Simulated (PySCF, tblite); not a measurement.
# P2H4 (P₂H₄): isotopologues and vibrational averages

How do isotopes change the rotational constants and shieldings of P2H4 (P₂H₄) (`PP`)?

Computed with tblite 0.8.0 (tight binding) and PySCF 2.14.0 (DFT, with response routines of our own); each step states its level. Atoms count from 0 throughout.

## 1. The starting structure

6 atoms, charge 0, multiplicity 1; geometry from: force field or distance geometry start.

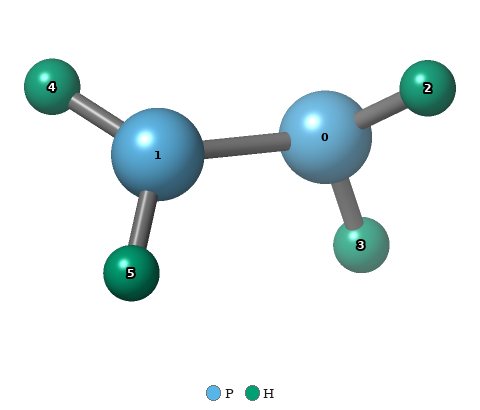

The starting geometry (phosphorus blue, hydrogen teal), atoms numbered.

## 2. GFN2-xTB relaxation, lowest of a short conformer search

Job settings and geometry (Å):

```
{"job": {"xc": "GFN2-xTB", "basis": "xTB", "kind": "relax"}, "charge": 0, "multiplicity": 1}
P     -1.031700    -0.192700    -0.255500
P      1.028100    -0.178100     0.108900
H     -1.784700    -0.904100     0.755700
H     -1.651700     1.098100    -0.671400
H      1.886200    -0.757400    -0.840500
H      1.566300     0.942100     0.816500
```

Run with:

```bash
> OMP_NUM_THREADS=1 python ens_run.py task.json out
```

The driver reads the study from task.json and runs its stages one after another.

The log of the run:

```text
step      E/eV     max force
  0    -190.12195    2.673
  1    -190.44285    2.488
  2    -191.57794    1.993
  3    -191.82687    1.932
  4    -191.95439    1.301
  5    -192.08073    0.989
  6    -192.10999    0.673
  7    -192.13432    0.547
  8    -192.17633    0.538
  9    -192.19309    0.547
 10    -192.24252    0.637
 11    -192.27251    0.621
 12    -192.29022    0.379
 13    -192.29738    0.265
 14    -192.30232    0.294
 15    -192.30803    0.234
 16    -192.31216    0.170
 17    -192.31390    0.107
 18    -192.31439    0.068
 19    -192.31469    0.051
 20    -192.31507    0.062
 21    -192.31551    0.064
 22    -192.31585    0.056
 23    -192.31602    0.034
 24    -192.31612    0.038
 25    -192.31625    0.052
 26    -192.31649    0.089
 27    -192.31697    0.130
 28    -192.31784    0.159
 29    -192.31914    0.147
 30    -192.32088    0.154
 31    -192.32334    0.175
 32    -192.32772    0.269
 33    -192.32425    0.973
 34    -192.33993    0.697
 35    -192.35642    0.472
 36    -192.33376    1.267
 37    -192.37770    0.230
 38    -192.38810    0.201
 39    -192.38261    0.816
 40    -192.40665    0.171
 41    -192.41035    0.159
 42    -192.41265    0.279
 43    -192.41469    0.174
 44    -192.41636    0.107
 45    -192.41885    0.103
 46    -192.42030    0.092
 47    -192.42087    0.068
 48    -192.42122    0.052
 49    -192.42140    0.038
 50    -192.42150    0.030
 51    -192.42157    0.029
 52    -192.42164    0.026
 53    -192.42172    0.030
 54    -192.42178    0.019
 55    -192.42181    0.007
 56    -192.42181    0.002
```

Gain 2.300 eV; displacement 0.73 Å root mean square.

## 3. Tight optimisation and Hessian

Job settings and geometry (Å):

```
{"job": {"xc": "PBE0", "basis": "pcSseg-1", "grid": 2, "temperatures": [250, 700], "kind": "geom"}, "charge": 0, "multiplicity": 1}
P     -0.913522     0.040678    -0.579548
P      0.917636    -0.036714     0.550849
H     -1.491483    -1.029178     0.104716
H     -1.510349     0.970087     0.272797
H      1.513575    -0.968200    -0.299931
H      1.496634     1.031288    -0.135182
```

The log of the run:

```text
step   0  E = -18634.3011572 eV  max force = 1.23876
step   1  E = -18634.4033545 eV  max force = 0.24166
step   2  E = -18634.4063394 eV  max force = 0.00862
step   3  E = -18634.4063447 eV  max force = 0.00092
step   4  E = -18634.4063447 eV  max force = 0.00092
step   5  E = -18634.4063447 eV  max force = 0.00022
harmonic wavenumbers (cm-1): 104.6 449.7 634.1 647.6 875.0 924.8 1102.8 1107.2 2405.4 2412.4 2417.3 2430.0
```

Run time: 50 s. Hardware: 1 thread of Intel Xeon 6975P-C, shared host; peak memory 0.44 GiB.

## 4. Displacements along the modes, parent

Job settings and geometry (Å):

```
{"job": {"xc": "PBE0", "basis": "pcSseg-1", "grid": 2, "temperatures": [250, 700], "kind": "vib", "mass_numbers": [31, 31, 1, 1, 1, 1]}, "charge": 0, "multiplicity": 1}
P     -0.958877     0.040726    -0.592250
P      0.963040    -0.038080     0.563483
H     -1.543710    -1.058041     0.105604
H     -1.562319     0.998362     0.276739
H      1.566490    -0.995704    -0.305514
H      1.547865     1.060698    -0.134360
```

The log of the run:

```text
mode    cm-1    km/mol   phi_rrr   E(+)/cm-1  E(-)/cm-1
  1    104.64    12.96      15.5      57.12      55.98
  2    449.69     0.00     122.2      85.47      76.67
  3    634.05    16.48      -0.0     114.96     114.96
  4    647.64     8.43       0.0     117.49     117.49
  5    875.03     0.00     -35.2     156.56     159.09
  6    924.82     0.00       1.6     166.40     166.99
  7   1102.77     0.00      38.9     199.85     197.05
  8   1107.18    17.21       0.0     199.24     199.24
  9   2405.43     0.00    -704.5     408.59     459.28
 10   2412.35    86.14      -0.4     435.12     435.14
 11   2417.34     0.00     -21.1     435.14     436.99
 12   2430.00   111.99      -1.9     438.24     438.37
```

Run time: 42 s. Hardware: 1 thread of Intel Xeon 6975P-C, shared host; peak memory 0.38 GiB.

## 5. Displacements along the modes, 2H at atom 2

Job settings and geometry (Å):

```
{"job": {"xc": "PBE0", "basis": "pcSseg-1", "grid": 2, "temperatures": [250, 700], "kind": "vib", "mass_numbers": [31, 31, 2, 1, 1, 1]}, "charge": 0, "multiplicity": 1}
P     -0.958877     0.040726    -0.592250
P      0.963040    -0.038080     0.563483
H     -1.543710    -1.058041     0.105604
H     -1.562319     0.998362     0.276739
H      1.566490    -0.995704    -0.305514
H      1.547865     1.060698    -0.134360
```

The log of the run:

```text
mode    cm-1    km/mol   phi_rrr   E(+)/cm-1  E(-)/cm-1
  1     95.78    10.86     -16.7      54.57      55.92
  2    444.95     0.26    -113.3      76.13      84.27
  3    512.65     7.04      -5.2      93.04      93.35
  4    641.37    12.16      -0.5     116.98     117.02
  5    816.18     2.41      46.1     149.32     146.26
  6    900.16     0.47     -43.6     160.53     164.23
  7    966.07     6.24      18.4     174.64     173.46
  8   1104.82     8.72     -34.5     197.48     199.99
  9   1735.47    25.04    -853.8     283.57     345.05
 10   2408.00    22.04     899.3     467.37     402.77
 11   2414.85    39.67     594.8     458.12     415.61
 12   2425.85    87.35     -22.7     437.29     438.78
```

Wall time 42 s (1 thread of Intel Xeon 6975P-C, shared host); peak memory 0.38 GiB.

## 6. Displacements along the modes, 2H at atom 4, 2H at atom 5

Job settings and geometry (Å):

```
{"job": {"xc": "PBE0", "basis": "pcSseg-1", "grid": 2, "temperatures": [250, 700], "kind": "vib", "mass_numbers": [31, 31, 1, 1, 2, 2]}, "charge": 0, "multiplicity": 1}
P     -0.958877     0.040726    -0.592250
P      0.963040    -0.038080     0.563483
H     -1.543710    -1.058041     0.105604
H     -1.562319     0.998362     0.276739
H      1.566490    -0.995704    -0.305514
H      1.547865     1.060698    -0.134360
```

The log of the run:

```text
mode    cm-1    km/mol   phi_rrr   E(+)/cm-1  E(-)/cm-1
  1     90.82     9.73     -12.5      60.77      61.56
  2    441.37     0.18    -108.8      75.63      83.46
  3    501.64     9.53      -1.1      90.80      90.77
  4    523.18     4.45      -3.0      94.61      94.83
  5    789.53     2.85      24.3     142.98     141.22
  6    806.81     3.25      21.0     146.43     144.92
  7    838.25     3.00      -1.6     151.60     151.11
  8   1104.60     8.53      35.0     199.97     197.42
  9   1728.06    22.61     603.6     333.73     290.32
 10   1742.64    27.61      -8.4     314.24     315.03
 11   2408.89    43.32    -994.4     399.76     471.26
 12   2423.71    56.55     -27.2     437.06     439.23
```

Run time: 43 s. Hardware: 1 thread of Intel Xeon 6975P-C, shared host; peak memory 0.38 GiB.

## 7. Displacements along the modes, 2H at atom 2, 2H at atom 3, 2H at atom 4, 2H at atom 5

Job settings and geometry (Å):

```
{"job": {"xc": "PBE0", "basis": "pcSseg-1", "grid": 2, "temperatures": [250, 700], "kind": "vib", "mass_numbers": [31, 31, 2, 2, 2, 2]}, "charge": 0, "multiplicity": 1}
P     -0.958877     0.040726    -0.592250
P      0.963040    -0.038080     0.563483
H     -1.543710    -1.058041     0.105604
H     -1.562319     0.998362     0.276739
H      1.566490    -0.995704    -0.305514
H      1.547865     1.060698    -0.134360
```

The log of the run:

```text
mode    cm-1    km/mol   phi_rrr   E(+)/cm-1  E(-)/cm-1
  1     75.02     6.76       9.6      33.44      32.74
  2    438.40     0.00    -112.2      74.98      83.06
  3    448.52     8.28      -0.2      81.14      81.16
  4    471.86     4.47      -0.0      85.43      85.43
  5    653.00     0.00       1.0     117.70     117.64
  6    670.99     0.00       0.9     120.64     121.11
  7    789.01     0.00      21.7     142.79     141.22
  8    795.47     8.56       0.0     143.16     143.16
  9   1725.42     0.00     428.1     326.47     295.67
 10   1730.73    45.86      -0.2     311.98     311.99
 11   1738.38     0.00       8.3     313.82     312.95
 12   1746.94    56.66      -0.9     314.87     314.94
```

It took 41 s on 1 thread of Intel Xeon 6975P-C, shared host; peak memory 0.38 GiB.

## 8. Displacements along the modes, 2H at atom 2, 2H at atom 3

Job settings and geometry (Å):

```
{"job": {"xc": "PBE0", "basis": "pcSseg-1", "grid": 2, "temperatures": [250, 700], "kind": "vib", "mass_numbers": [31, 31, 2, 2, 1, 1]}, "charge": 0, "multiplicity": 1}
P     -0.958877     0.040726    -0.592250
P      0.963040    -0.038080     0.563483
H     -1.543710    -1.058041     0.105604
H     -1.562319     0.998362     0.276739
H      1.566490    -0.995704    -0.305514
H      1.547865     1.060698    -0.134360
```

The log of the run:

```text
mode    cm-1    km/mol   phi_rrr   E(+)/cm-1  E(-)/cm-1
  1     90.80     9.73      19.3      61.98      60.40
  2    441.37     0.18     108.8      83.46      75.63
  3    501.64     9.53      -1.1      90.80      90.77
  4    523.18     4.45      -3.0      94.62      94.83
  5    789.54     2.85      24.3     142.98     141.22
  6    806.81     3.25     -21.0     144.92     146.43
  7    838.25     3.00       2.0     151.12     151.58
  8   1104.60     8.53     -35.0     197.42     199.97
  9   1728.06    22.61     603.7     333.73     290.31
 10   1742.64    27.61      11.6     315.14     314.12
 11   2408.90    43.32     994.3     471.25     399.76
 12   2423.71    56.56      19.6     438.96     437.33
```

Wall time 45 s (1 thread of Intel Xeon 6975P-C, shared host); peak memory 0.38 GiB.

## 9. Vibrational averages by isotopologue

Job settings and geometry (Å):

```
{"job": {"xc": "PBE0", "basis": "pcSseg-1", "grid": 2, "temperatures": [250, 700], "kind": "iso"}, "charge": 0, "multiplicity": 1}
P     -0.958877     0.040726    -0.592250
P      0.963040    -0.038080     0.563483
H     -1.543710    -1.058041     0.105604
H     -1.562319     0.998362     0.276739
H      1.566490    -0.995704    -0.305514
H      1.547865     1.060698    -0.134360
```

The log of the run:

```text
parent
  Be/MHz 64174.36 5748.796 5702.841
  B0/MHz 63616.363 5711.771 5666.041
  ZPE/cm-1 7755.5
  <sigma>(0 K)/ppm 516.221 516.222 28.330 28.328 28.329 28.330
2H at atom 2
  Be/MHz 52078.393 5626.439 5501.152
  B0/MHz 51678.429 5591.533 5467.037
  ZPE/cm-1 7233.1
  <sigma>(0 K)/ppm 517.798 516.415 28.420 28.351 28.335 28.336
2H at atom 4, 2H at atom 5
  Be/MHz 43736.561 5450.724 5374.579
  B0/MHz 43432.052 5417.969 5342.101
  ZPE/cm-1 6699.8
  <sigma>(0 K)/ppm 516.738 519.391 28.343 28.341 28.443 28.444
2H at atom 2, 2H at atom 3, 2H at atom 4, 2H at atom 5
  Be/MHz 33251.561 5166.502 5065.26
  B0/MHz 33056.678 5137.539 5037.089
  ZPE/cm-1 5641.9
  <sigma>(0 K)/ppm 520.154 520.155 28.465 28.463 28.463 28.464
2H at atom 2, 2H at atom 3
  Be/MHz 43736.562 5450.724 5374.58
  B0/MHz 43432.192 5417.969 5342.102
  ZPE/cm-1 6699.8
  <sigma>(0 K)/ppm 519.389 516.744 28.444 28.442 28.342 28.343
```

Rotational constants (MHz) at equilibrium and in the ground state:

| isotopologue | Be | B0 | zero-point change (cm⁻¹) |
| --- | --- | --- | --- |
| parent | 64174.4, 5748.8, 5702.8 | 63616.4, 5711.8, 5666.0 | 0.0 |
| 2H at atom 2 | 52078.4, 5626.4, 5501.2 | 51678.4, 5591.5, 5467.0 | -522.4 |
| 2H at atom 4, 2H at atom 5 | 43736.6, 5450.7, 5374.6 | 43432.1, 5418.0, 5342.1 | -1055.7 |
| 2H at atom 2, 2H at atom 3, 2H at atom 4, 2H at atom 5 | 33251.6, 5166.5, 5065.3 | 33056.7, 5137.5, 5037.1 | -2113.6 |
| 2H at atom 2, 2H at atom 3 | 43736.6, 5450.7, 5374.6 | 43432.2, 5418.0, 5342.1 | -1055.7 |

Shieldings of the first species (ppm): at equilibrium, the vibrational parts at 0 K, and the averages:

| atom | equilibrium | anharmonic | harmonic | 0 K | 250 K | 700 K |
| --- | --- | --- | --- | --- | --- | --- |
| P0 | 530.22 | 0.48 | -14.48 | 516.22 | 520.62 | 529.75 |
| P1 | 530.22 | 0.48 | -14.48 | 516.22 | 520.62 | 529.76 |
| H2 | 28.80 | 0.08 | -0.55 | 28.33 | 28.31 | 28.19 |
| H3 | 28.80 | 0.08 | -0.55 | 28.33 | 28.31 | 28.18 |
| H4 | 28.80 | 0.08 | -0.55 | 28.33 | 28.31 | 28.19 |
| H5 | 28.80 | 0.08 | -0.55 | 28.33 | 28.31 | 28.19 |

Isotope effects on the shieldings at 0 K (ppb; positive means more shielded):

| atom | 2H at atom 2 | 2H at atom 4, 2H at atom 5 | 2H at atom 2, 2H at atom 3, 2H at atom 4, 2H at atom 5 | 2H at atom 2, 2H at atom 3 |
| --- | --- | --- | --- | --- |
| P0 | 1577 | 517 | 3932 | 3168 |
| P1 | 193 | 3169 | 3932 | 521 |
| H2 | 89 | 13 | 134 | 114 |
| H3 | 23 | 13 | 135 | 114 |
| H4 | 6 | 114 | 135 | 14 |
| H5 | 6 | 114 | 134 | 13 |

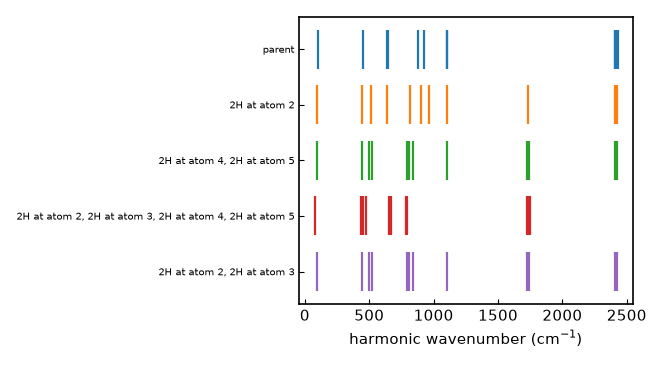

Harmonic wavenumbers of each isotopologue.

## 10. Outcome

| quantity | value |
| --- | --- |
| point group | C2h |
| B0 of the first species | 63616.4, 5711.8, 5666.0 MHz |
| zero-point energy | 7755 cm⁻¹ |
| zero-point change of σ(P0) | -14.00 ppm |

Zero-point motion changes the shielding of P0, P1 most, by -14.00 ppm. The largest secondary isotope effect is 3932 ppb on P0, 1 bond from the change (2H at atom 2, 2H at atom 3, 2H at atom 4, 2H at atom 5). The job flags a low mode; perturbation theory is less sure for low modes. Internal rotors are held in one well.
